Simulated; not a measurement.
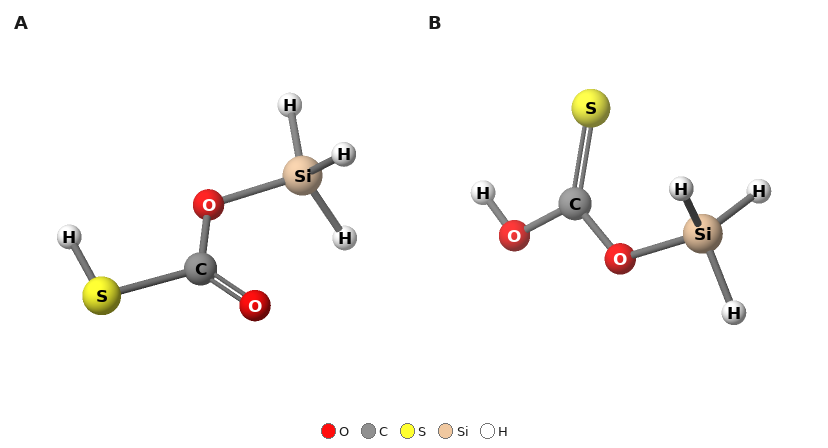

2 stationary structures of one formula. Geometries: PBE0-D4/def2-TZVP. Electronic energies: B3LYP-D4/def2-TZVPP, without zero-point energy. No frequency run is at hand to confirm each as a minimum.

Are they conformers, stereoisomers or constitutional isomers?

Answer. They are constitutional isomers of CH4O2SSi: A `O=C(S)O[SiH3]`, B `OC(=S)O[SiH3]`.

Which structure is the most stable?

Answer. A is lowest; B lies 0.224 eV above it.

Cost: of two timed runs behind this (B3LYP-D4/def2-TZVPP single point), the shorter needed 3.5 s of wall time and the longer 4.6 s, on 4 threads of Arm Neoverse V1 or Arm Neoverse V2. Shared hosts; development build.
